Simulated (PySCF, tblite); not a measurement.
**C₆H₁₀BFGe: geometry, infrared bands and NMR shifts**

Wanted: the infrared bands and NMR shifts of C₆H₁₀BFGe (`CC#C[C@@]1(F)CC[BH][GeH2]1`), by calculation.

Programs: tblite 0.8.0 and PySCF 2.14.0, with density-fitted response routines of our own. Each step states its level of theory. These are calculated values for one molecule in the gas phase, unless marked as measured. Atoms count from 0, in the outputs and in this text.

## 1. Starting geometry

19 atoms, charge 0, multiplicity 1; geometry from: force field or distance geometry start.

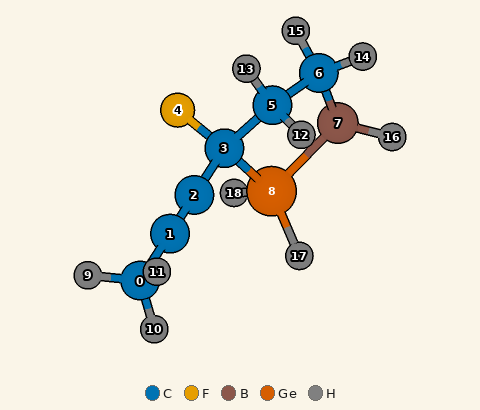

As it starts; carbon blue, fluorine amber, boron brown, germanium orange, hydrogen grey, atoms numbered.

## 2. Relaxing the molecule with GFN2-xTB

What the job is given:

```
{"job": {"kind": "relax", "xc": "GFN2-xTB", "basis": "xTB"}, "charge": 0, "multiplicity": 1}
C      3.794000     0.031000    -0.478500
C      2.328900    -0.141200    -0.480600
C      1.146400    -0.296500    -0.461700
C     -0.319800    -0.463700    -0.465600
F     -0.661600    -1.492700    -1.320100
C     -0.841600    -0.796100     0.953000
C     -2.346000    -0.515800     1.054300
B     -2.665200     0.820600     0.265900
Ge    -1.189300     1.159000    -1.019800
H      4.236400    -0.660700    -1.210000
H      4.024200     1.078400    -0.757800
H      4.185700    -0.185800     0.534400
H     -0.318400    -0.156200     1.714400
H     -0.623600    -1.858200     1.206900
H     -2.647300    -0.403500     2.124800
H     -2.921500    -1.353500     0.614700
H     -3.152400     1.730400     0.841600
H     -0.392300     2.422500    -0.627700
H     -1.646300     1.091400    -2.495700
```

On the command line:

```
$ OMP_NUM_THREADS=1 python probes_run.py task.json out
```

This one command runs all jobs of the session in turn.

Standard output:

```text
step      E/eV     max force
  0    -699.99243    2.444
  1    -700.13086    4.158
  2    -700.26703    1.792
  3    -700.32485    0.666
  4    -700.37908    0.706
  5    -700.43510    1.095
  6    -700.47778    0.773
  7    -700.50796    0.405
  8    -700.52865    0.359
  9    -700.54823    0.542
 10    -700.56294    0.371
 11    -700.57170    0.183
 12    -700.57796    0.208
 13    -700.58412    0.332
 14    -700.59062    0.293
 15    -700.59641    0.173
 16    -700.60124    0.165
 17    -700.60615    0.243
 18    -700.61152    0.275
 19    -700.61606    0.175
 20    -700.61929    0.149
 21    -700.62178    0.144
 22    -700.62430    0.153
 23    -700.62719    0.137
 24    -700.62958    0.097
 25    -700.63097    0.070
 26    -700.63182    0.077
 27    -700.63263    0.075
 28    -700.63356    0.076
 29    -700.63452    0.072
 30    -700.63540    0.085
 31    -700.63615    0.095
 32    -700.63675    0.068
 33    -700.63722    0.052
 34    -700.63768    0.067
 35    -700.63816    0.088
 36    -700.63868    0.082
 37    -700.63916    0.048
 38    -700.63960    0.049
 39    -700.64005    0.057
 40    -700.64060    0.078
 41    -700.64124    0.065
 42    -700.64193    0.059
 43    -700.64270    0.052
 44    -700.64361    0.091
 45    -700.64468    0.104
 46    -700.64583    0.081
 47    -700.64699    0.081
 48    -700.64830    0.100
 49    -700.64989    0.125
 50    -700.65157    0.111
 51    -700.65300    0.103
 52    -700.65402    0.080
 53    -700.65473    0.073
 54    -700.65534    0.078
 55    -700.65596    0.089
 56    -700.65664    0.070
 57    -700.65756    0.070
 58    -700.65813    0.077
 59    -700.65879    0.073
 60    -700.65930    0.066
 61    -700.65979    0.068
 62    -700.66023    0.067
 63    -700.66065    0.055
 64    -700.66098    0.047
 65    -700.66125    0.047
 66    -700.66149    0.052
 67    -700.66174    0.049
 68    -700.66199    0.039
 69    -700.66224    0.045
 70    -700.66251    0.044
 71    -700.66278    0.043
 72    -700.66303    0.039
 73    -700.66325    0.033
 74    -700.66344    0.037
 75    -700.66362    0.031
 76    -700.66378    0.025
 77    -700.66390    0.026
 78    -700.66402    0.029
 79    -700.66416    0.029
 80    -700.66431    0.024
 81    -700.66443    0.025
 82    -700.66452    0.024
 83    -700.66460    0.026
 84    -700.66468    0.021
 85    -700.66474    0.016
 86    -700.66479    0.016
 87    -700.66483    0.016
 88    -700.66488    0.015
 89    -700.66493    0.011
 90    -700.66496    0.013
 91    -700.66499    0.012
 92    -700.66501    0.009
```

Relaxation path: (not every step is listed)

| step | energy from step 0 (eV) | largest force (eV/Å) |
| --- | --- | --- |
| 0 | 0.0000 | 2.4445 |
| 1 | -0.1384 | 4.1576 |
| 2 | -0.2746 | 1.7916 |
| 3 | -0.3324 | 0.6663 |
| 4 | -0.3867 | 0.7064 |
| 5 | -0.4427 | 1.0946 |
| 6 | -0.4854 | 0.7733 |
| 7 | -0.5155 | 0.4048 |
| 8 | -0.5362 | 0.3591 |
| 15 | -0.6040 | 0.1730 |
| 22 | -0.6319 | 0.1532 |
| 29 | -0.6421 | 0.0716 |
| 36 | -0.6463 | 0.0821 |
| 43 | -0.6503 | 0.0518 |
| 50 | -0.6591 | 0.1110 |
| 57 | -0.6651 | 0.0698 |
| 64 | -0.6685 | 0.0474 |
| 71 | -0.6703 | 0.0432 |
| 78 | -0.6716 | 0.0288 |
| 85 | -0.6723 | 0.0162 |
| 87 | -0.6724 | 0.0164 |
| 88 | -0.6725 | 0.0148 |
| 89 | -0.6725 | 0.0110 |
| 90 | -0.6725 | 0.0129 |
| 91 | -0.6726 | 0.0119 |
| 92 | -0.6726 | 0.0086 |

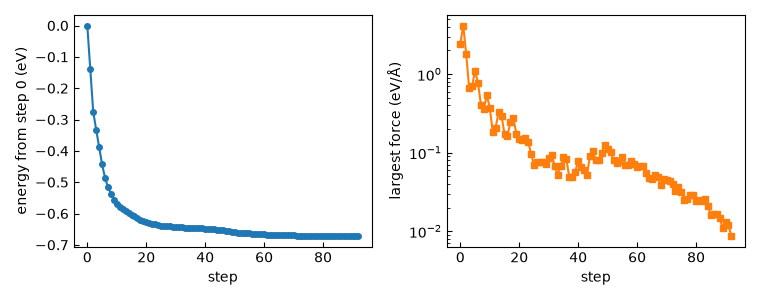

Energy and force, step by step.

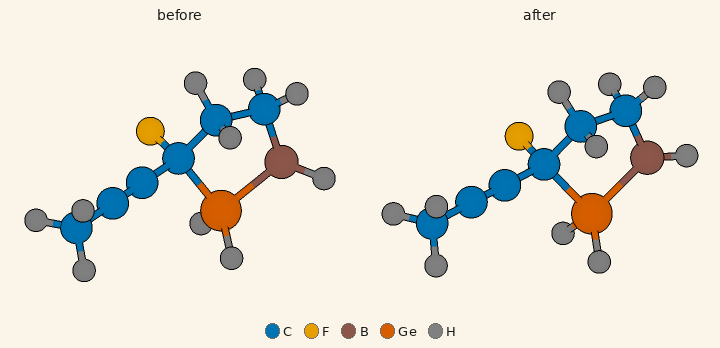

The geometry before (left) and after (right).

Distances of close pairs at the start and the end, largest changes first:

| bond | before (Å) | after (Å) | change (Å) |
| --- | --- | --- | --- |
| C3–Ge8 | 1.923 | 2.021 | +0.099 |
| Ge8–H18 | 1.547 | 1.503 | -0.044 |
| C3–F4 | 1.381 | 1.422 | +0.042 |
| C2–C3 | 1.476 | 1.437 | -0.038 |
| Ge8–H17 | 1.544 | 1.508 | -0.036 |
| C5–H12 | 1.124 | 1.094 | -0.030 |
| C0–C1 | 1.475 | 1.446 | -0.029 |
| B7–Ge8 | 1.986 | 2.016 | +0.029 |

The final coordinates are the input of the step that follows.

## 3. Harmonic vibrations with GFN2-xTB

What the job is given:

```
{"job": {"kind": "ir", "xc": "GFN2-xTB", "basis": "xTB"}, "charge": 0, "multiplicity": 1}
C      3.831577    -0.152230    -0.547445
C      2.388215    -0.208518    -0.483758
C      1.189693    -0.227384    -0.418413
C     -0.245291    -0.279234    -0.353598
F     -0.714655    -1.296490    -1.229462
C     -0.750793    -0.616066     1.049153
C     -2.281510    -0.481359     1.103653
B     -2.809898     0.765281     0.322982
Ge    -1.324040     1.335581    -0.913642
H      4.194872    -0.871624    -1.280617
H      4.156685     0.846098    -0.840095
H      4.259817    -0.394658     0.425250
H     -0.290092     0.093613     1.742018
H     -0.432083    -1.622825     1.330827
H     -2.639072    -0.601873     2.128677
H     -2.709607    -1.330423     0.549260
H     -3.900357     1.160327     0.438512
H     -0.504775     2.566959    -0.618219
H     -1.428489     1.324074    -2.412545
```

Standard output:

```text
mode    cm-1     km/mol
  1     -15.6      0.08
  2      64.1      1.22
  3      71.0      1.45
  4     117.8      1.40
  5     183.9      1.79
  6     190.6      2.57
  7     241.7      3.98
  8     269.7      2.80
  9     282.8      8.15
 10     315.5      3.61
 11     322.3     29.89
 12     346.1      2.50
 13     427.0      4.00
 14     475.3     11.77
 15     510.7      0.08
 16     549.9     19.14
 17     559.6      1.62
 18     592.9    182.34
 19     653.0     24.35
 20     709.8     28.94
 21     814.1     76.78
 22     826.8    100.52
 23     858.0    105.07
 24     894.7     20.77
 25     943.0      9.10
 26     980.2     22.05
 27    1022.5      7.60
 28    1028.1      0.85
 29    1054.1     44.59
 30    1082.7      7.73
 31    1111.7     24.75
 32    1194.8      4.24
 33    1238.3     10.44
 34    1271.4     18.47
 35    1316.9      3.07
 36    1389.1      2.32
 37    1423.8     23.69
 38    1455.1      5.95
 39    1456.3      5.03
 40    1476.6      3.36
 41    1940.2    321.35
 42    2009.5    488.32
 43    2391.9     10.91
 44    2683.7    127.24
 45    2881.7     11.05
 46    2957.5     42.33
 47    2967.6     26.63
 48    2974.9     49.49
 49    2998.3     24.61
 50    3002.3     28.19
 51    3011.5     27.42
```

Which atoms move in the most intense modes:

| cm⁻¹ | km/mol | atoms |
| --- | --- | --- |
| 593 | 182.3 | H17 59 %, H18 29 % |
| 814 | 76.8 | C3 28 %, F4 26 %, H12 12 %, C5 11 % |
| 827 | 100.5 | H16 34 %, H18 21 %, H17 20 % |
| 858 | 105.1 | H17 26 %, H18 26 %, H16 20 % |
| 1940 | 321.4 | H17 75 %, H18 23 % |
| 2010 | 488.3 | H18 75 %, H17 23 % |
| 2684 | 127.2 | H16 92 % |
| 2975 | 49.5 | H14 56 %, H13 26 %, H12 11 % |

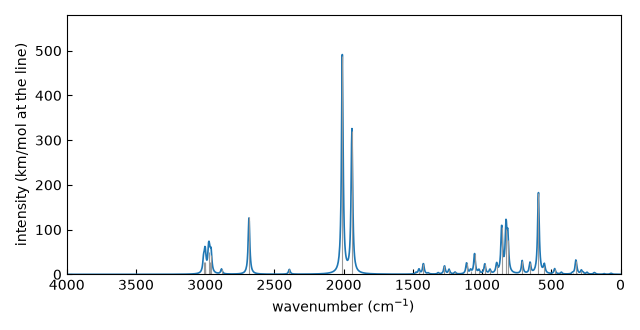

The infrared spectrum from these modes, unscaled. Lines are broadened to a width of 14 cm⁻¹ (Lorentzian).

## 4. NMR shieldings: PBE0/pcSseg-1

The job, as its differences from that of step 3:

```diff
@@ -1,2 +1,2 @@
-{"job": {"kind": "ir", "xc": "GFN2-xTB", "basis": "xTB"}, "charge": 0, "multiplicity": 1}
+{"job": {"kind": "nmr", "xc": "PBE0", "basis": "pcSseg-1"}, "charge": 0, "multiplicity": 1}
 C      3.831577    -0.152230    -0.547445
```

With the program's defaults for keys left out, this is: GIAO PBE0/pcSseg-1 NMR shielding, non-relativistic, gas phase.

Standard output:

```text
coarse grid: 73696 points
cycle   1  E = -2435.2087323522  dE =  4.650e-01  |g| = 1.010e+00  |ddm| = 4.493e+00
cycle   2  E = -2435.1622220224  dE =  4.651e-02  |g| = 1.119e+00  |ddm| = 1.679e+00
cycle   3  E = -2435.3125832715  dE = -1.504e-01  |g| = 1.718e-01  |ddm| = 1.100e+00
cycle   4  E = -2435.3164685258  dE = -3.885e-03  |g| = 7.253e-02  |ddm| = 2.328e-01
cycle   5  E = -2435.3172541464  dE = -7.856e-04  |g| = 2.419e-02  |ddm| = 8.104e-02
cycle   6  E = -2435.3173857100  dE = -1.316e-04  |g| = 7.137e-03  |ddm| = 2.453e-02
cycle   7  E = -2435.3173969475  dE = -1.124e-05  |g| = 1.576e-03  |ddm| = 8.107e-03
cycle   8  E = -2435.3173975043  dE = -5.568e-07  |g| = 2.750e-04  |ddm| = 2.073e-03
final grid: 156824 points
cycle   9  E = -2435.3173923387  dE = -8.667e-08  |g| = 3.032e-04  |ddm| = 4.664e-03
cycle  10  E = -2435.3173923288  dE =  9.866e-09  |g| = 3.636e-04  |ddm| = 9.343e-04
cycle  11  E = -2435.3173923609  dE = -3.210e-08  |g| = 7.684e-05  |ddm| = 5.204e-04
cycle  12  E = -2435.3173923623  dE = -1.355e-09  |g| = 1.995e-05  |ddm| = 7.594e-05
cycle  13  E = -2435.3173923624  dE = -9.459e-11  |g| = 6.063e-06  |ddm| = 2.531e-05
converged SCF energy = -2435.3173923624

GIAO shielding tensors (ppm)
atom      isotropic    diamagn.    paramagn.     s11        s22        s33       span
  0 C      181.518     254.683     -73.165    174.130    174.781    195.642     21.513
  1 C       91.032     270.350    -179.317     16.755     32.560    223.781    207.026
  2 C      100.877     252.752    -151.875      3.869     12.521    286.241    282.373
  3 C       89.984     246.690    -156.705     51.887     77.500    140.565     88.678
  4 F      364.928     480.703    -115.775    309.421    371.871    413.493    104.072
  5 C      141.766     249.346    -107.580    120.182    137.149    167.968     47.786
  6 C      142.038     252.403    -110.366    114.411    149.478    162.224     47.812
  7 B      -17.416     191.853    -209.269   -122.889    -54.476    125.118    248.007
  8 Ge    1525.239    2756.805   -1231.566   1355.706   1487.561   1732.449    376.744
  9 H       29.520      27.826       1.694     24.489     27.729     36.344     11.855
 10 H       29.558      29.543       0.015     24.145     28.121     36.408     12.264
 11 H       29.599      29.664      -0.065     24.216     27.997     36.584     12.368
 12 H       29.834      32.271      -2.437     25.435     29.267     34.800      9.365
 13 H       28.853      31.848      -2.995     23.936     29.098     33.523      9.586
 14 H       28.787      28.091       0.696     23.635     27.645     35.082     11.448
 15 H       29.826      29.427       0.399     23.518     29.230     36.730     13.213
 16 H       21.040      28.883      -7.844     11.605     25.167     26.347     14.742
 17 H       27.425      29.512      -2.087     20.335     23.629     38.310     17.974
 18 H       27.467      29.704      -2.237     20.727     23.201     38.472     17.745
```

It took 67 s on 1 thread of Arm Neoverse V1, shared host; peak memory 1.1 GiB.

The references, computed at this level on geometries of the same kind, shield at (ppm): 1H TMS 31.72, 13C TMS 186.9, 19F CFCl3 170.9, 11B BF3·OEt2 100.1, 73Ge GeMe4 1331. Their shielding less the atom's gives the shift. The references are single molecules in the gas phase, so shifts against H2O, NH3, PH3, H3PO4 or CFCl3 are not on the usual liquid scales and can be off by tens of ppm. Atoms listed in one row are averaged.

| atoms | environment | σ (ppm) | δ (ppm) |
| --- | --- | --- | --- |
| C3 | propargylic fully substituted sp3 carbon bonded to F and Ge | 90.0 | 96.9 |
| C1 | alkyne carbon | 91.0 | 95.9 |
| C2 | alkyne carbon | 100.9 | 86.0 |
| C5 | sp3 CH2 in a ring | 141.8 | 45.2 |
| C6 | sp3 CH2 bonded to B | 142.0 | 44.9 |
| C0 | propargylic methyl carbon | 181.5 | 5.4 |
| H16 | hydrogen on a boron bonded to C, Ge, in a 5-membered ring | 21.04 | 10.68 |
| H17 | hydrogen on a germanium bonded to C, B, in a 5-membered ring | 27.42 | 4.29 |
| H18 | hydrogen on a germanium bonded to C, B, in a 5-membered ring | 27.47 | 4.25 |
| H14 | hydrogen on an sp3 CH2 bonded to B | 28.79 | 2.93 |
| H13 | hydrogen on an sp3 CH2 in a ring | 28.85 | 2.86 |
| H9, H10, H11 | hydrogen on a propargylic methyl carbon | 29.56 | 2.16 |
| H15 | hydrogen on an sp3 CH2 bonded to B | 29.83 | 1.89 |
| H12 | hydrogen on an sp3 CH2 in a ring | 29.83 | 1.88 |
| F4 | fluorine on an sp3 carbon | 364.9 | -194.0 |
| B7 | boron bonded to C, Ge, H, in a 5-membered ring | -17.4 | 117.5 |
| Ge8 | germanium bonded to C, B, 2 H, in a 5-membered ring | 1525 | -194 |

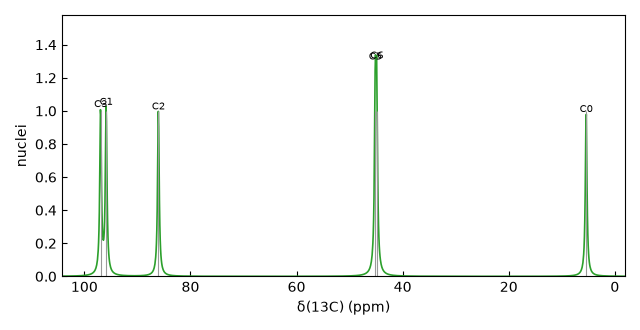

13C lines at the computed shifts, without couplings. Lines are broadened to a width of 0.37 ppm (Lorentzian).

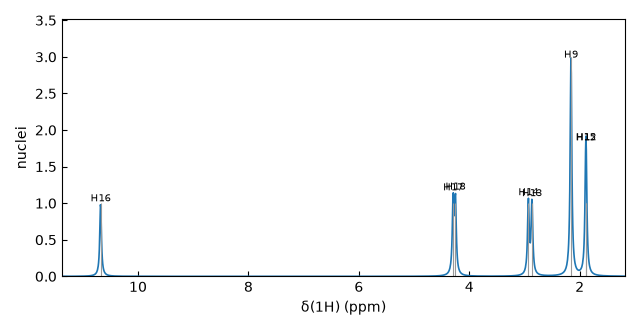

1H lines at the computed shifts, without couplings. Lines are broadened to a width of 0.04 ppm (Lorentzian).

Charges from the same density, by scheme (e):

| atoms | Mulliken | IAO | Hirshfeld | ESP fit |
| --- | --- | --- | --- | --- |
| C0 | -0.19 | -0.44 | -0.10 | -0.60 |
| C1 | -0.36 | -0.04 | -0.04 | 0.39 |
| C2 | 0.30 | -0.09 | -0.08 | -0.80 |
| C3 | -0.34 | 0.08 | 0.03 | 0.83 |
| F4 | -0.34 | -0.34 | -0.13 | -0.33 |
| C5 | -0.12 | -0.26 | -0.08 | -0.16 |
| C6 | -0.43 | -0.40 | -0.14 | -0.23 |
| B7 | 0.18 | -0.03 | 0.12 | 0.23 |
| Ge8 | 0.23 | 0.46 | 0.24 | -0.03 |

ESP fit charges:

C0 -0.60; C1 0.39; C2 -0.80; C3 0.83; F4 -0.33; C5 -0.16; C6 -0.23; B7 0.23; Ge8 -0.03; H9 0.20; H10 0.19; H11 0.18; H12 0.06; H13 0.06; H14 0.07; H15 0.09; H16 -0.11; H17 -0.03; H18 -0.02

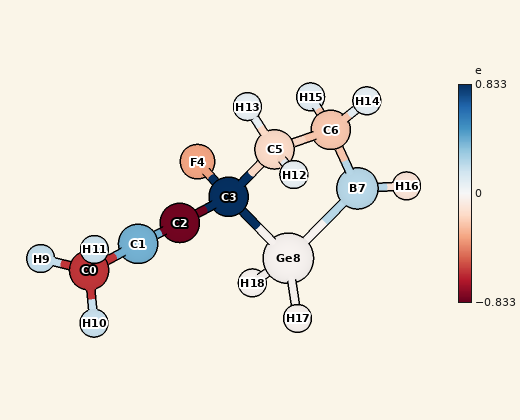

ESP fit charges, as colours on the atoms.

Mayer bond orders: C0–C1 1.24, C1–C2 2.44, C2–C3 0.91, C3–F4 0.79, C3–C5 0.99, C5–C6 1.04, C6–B7 0.99, B7–Ge8 0.96, Ge8–C3 0.83.

Ring of atoms C3, C5, C6, B7, Ge8: NICS(0) 1.9, NICS(1) -1.9, NICS(1)zz -0.8 ppm (means of both faces).

Orbitals, density, ELF and potential are computed afterwards from the orbital file.

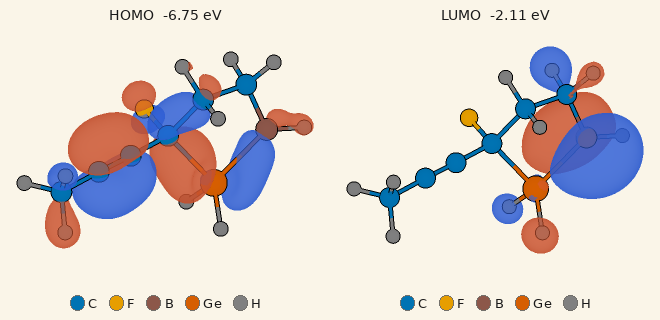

PBE0/pcSseg-1 orbitals near the gap, drawn at the value that encloses 70 % of each; the two colours are the two signs.

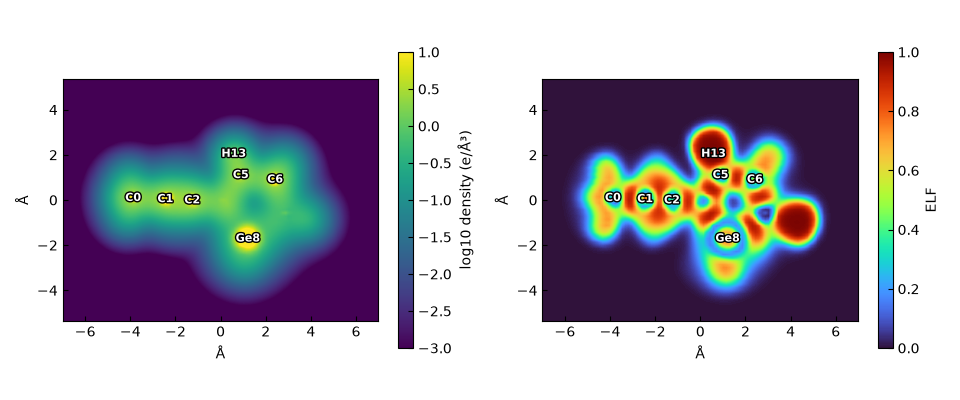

Density (left) and ELF (right) in a plane through or near 7 of the atoms.

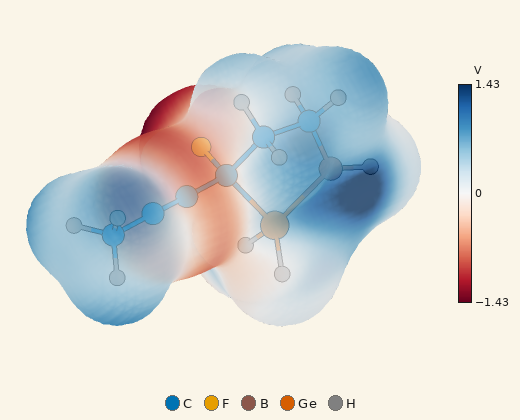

The potential that a unit positive charge feels on the 0.002 e/bohr³ surface, from -1.34 V near F4 to 1.43 V near B7.

## 5. Outcome

```
                                                              quantity                                                value
                             strongest single infrared mode (GFN2-xTB)                                2010 cm⁻¹, 488 km/mol
                                          zero-point energy (GFN2-xTB)                                        85.1 kcal/mol
                                13C shifts against TMS (PBE0/pcSseg-1)                96.9, 95.9, 86.0, 45.2, 44.9, 5.4 ppm
1H shifts against TMS (PBE0/pcSseg-1, means over atoms taken as alike)  10.68, 4.29, 4.25, 2.93, 2.86, 2.16, 1.89, 1.88 ppm
                              19F shifts against CFCl3 (PBE0/pcSseg-1)                                           -194.0 ppm
                           11B shifts against BF3·OEt2 (PBE0/pcSseg-1)                                            117.5 ppm
                             73Ge shifts against GeMe4 (PBE0/pcSseg-1)                                             -194 ppm
                                 surface potential, least and greatest                                   -1.34 V and 1.43 V
```

**Reading.** The optimisation took 92 steps and gained 0.673 eV; among the close pairs (by a distance rule), C3–Ge8 changed most, from 1.923 to 2.021 Å. The lowest mode is slightly imaginary (16i cm⁻¹), a soft motion within the noise of the Hessian, so the minimum is not strictly shown. The strongest single mode, at 2010 cm⁻¹, moves mainly H18. Unscaled tight-binding wavenumbers are off by several per cent, some by more. Its intensities can rank the bands wrongly. C3 (propargylic fully substituted sp3 carbon bonded to F and Ge) lies farthest downfield among carbon, at 96.9 ppm; pulled downfield by the heteroatom. At PBE0/pcSseg-1: The widest tensor belongs to Ge8: span 377 ppm, with a paramagnetic part of -1232 ppm. By nearest atom (PBE0/pcSseg-1), the HOMO sits on C1 28 %; C2 20 % and the LUMO on B7 56 %; H16 12 %. Spin-orbit coupling is left out, which matters for shieldings and couplings at and beside the heavy atoms.
